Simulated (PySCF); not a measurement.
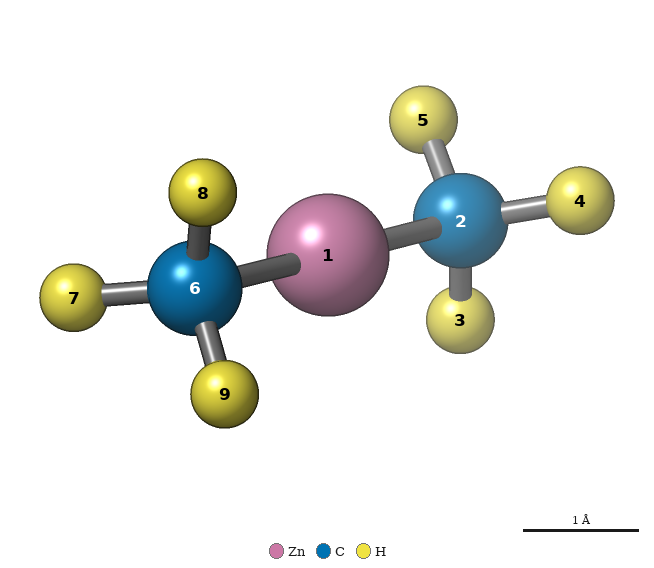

Orthographic view. Depth is shown by fading: the farther an atom, the more it takes the colour of the background. The geometry was computed by an optimisation with PBE0-D3(BJ)/def2-SVP. No frequency run is at hand to confirm it as a minimum.

Write a Z-matrix (Å, degrees) in the order of the atom numbers, with these reference atoms: 2 to 1; 3 to 2, 1; 4 to 2, 3, 1; 5 to 2, 3, 4; 6 to 1, 5, 2; 7 to 6, 1, 5; 8 to 6, 7, 1; 9 to 6, 8, 7.

```
Zn 
C    1   1.946
H    2   1.102   1   111.5
H    2   1.102   3   107.5   1   122.5
H    2   1.102   3   107.4   4   115.3
C    1   1.946   5   156.0   2   179.8
H    6   1.102   1   111.4   5    55.3
H    6   1.102   7   107.4   1   122.2
H    6   1.102   8   107.5   7  -115.4
```

Run time: a run of the PBE0-D3(BJ)/def2-SVP geometry optimisation behind this (9 atoms in its input) took 7.5 s (wall time) on one thread (processor not recorded).
